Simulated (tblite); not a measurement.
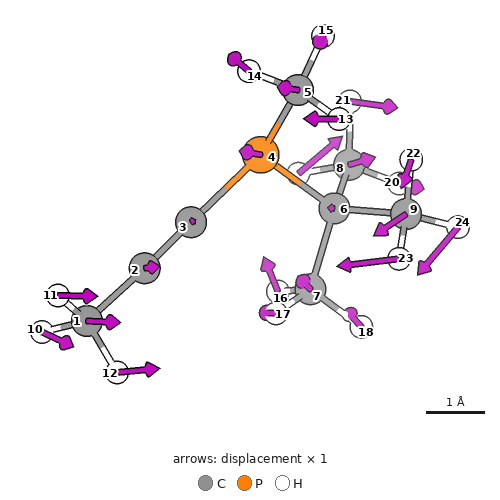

This is a relaxation of C8H15P. The starting structure is drawn; purple arrows show the displacements, at their true length. The two geometries are superimposed by the best rigid fit.

The picture is a ball-and-stick view, seen from a free direction.

Theory: tblite, GFN2-xTB geometry optimisation, gas phase. 

### Atoms of which element are displaced furthest, and by how much?

Hydrogen: up to 1.24 Å, against 0.76 Å for carbon.

### What did the optimiser do to the structure, and how much energy did it gain?

The largest move after the best rigid fit is that of an H atom, 1.24 Å. Largest moves by element: H 1.24 Å, C 0.76 Å, P 0.62 Å. Near-neighbour distances that change, for instance: C–P 1.832 → 1.901 Å, C–P 1.812 → 1.766 Å, C–H 1.125 → 1.089 Å, C–C 1.473 → 1.446 Å. Among the angles between lasting bonds that change: C–P–C 112.5° → 97.2°, C–P–C 114.7° → 101.9°, C–P–C 108.3° → 97.7°. Among other motions, groups turn about C–P by about 35°, C–C by about 25°, C–C by about 25°. The energy falls by 1.279 eV in 143 geometry steps.

Timing: the GFN2-xTB geometry optimisation behind this (24 atoms in its input) needed 2.2 s of wall time on one thread of Arm Neoverse N1, with a peak memory of 0.18 GiB. The host was shared with other jobs, which can slow a run.
